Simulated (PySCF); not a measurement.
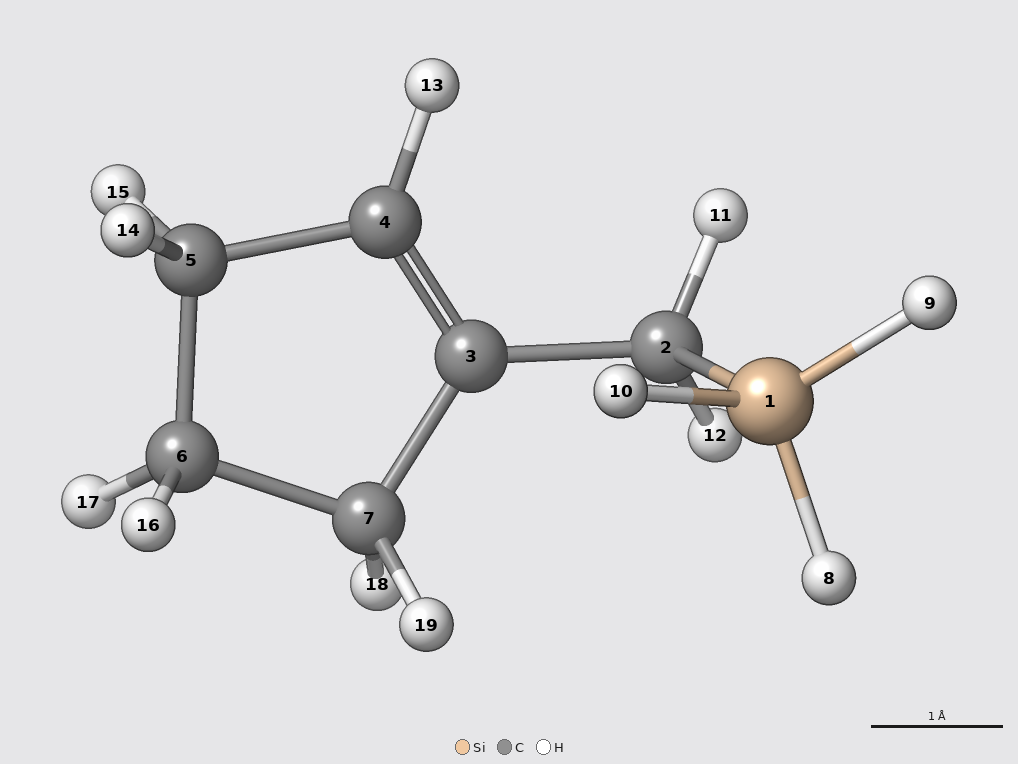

The atoms are numbered. Geometry: a frame of a GFN2-xTB molecular-dynamics simulation, not a minimum.

Give the bond lengths. Leave out bonds to hydrogen.

| bond | length (Å) | order |
| --- | --- | --- |
| Si1–C2 | 1.917 | single |
| C2–C3 | 1.502 | single |
| C3–C4 | 1.292 | double |
| C3–C7 | 1.469 | single |
| C4–C5 | 1.514 | single |
| C5–C6 | 1.511 | single |
| C6–C7 | 1.542 | single |

The PBE0/pcSseg-1 NMR shielding run behind this (19 atoms in its input) took 68 s of wall time on one thread (processor not recorded).
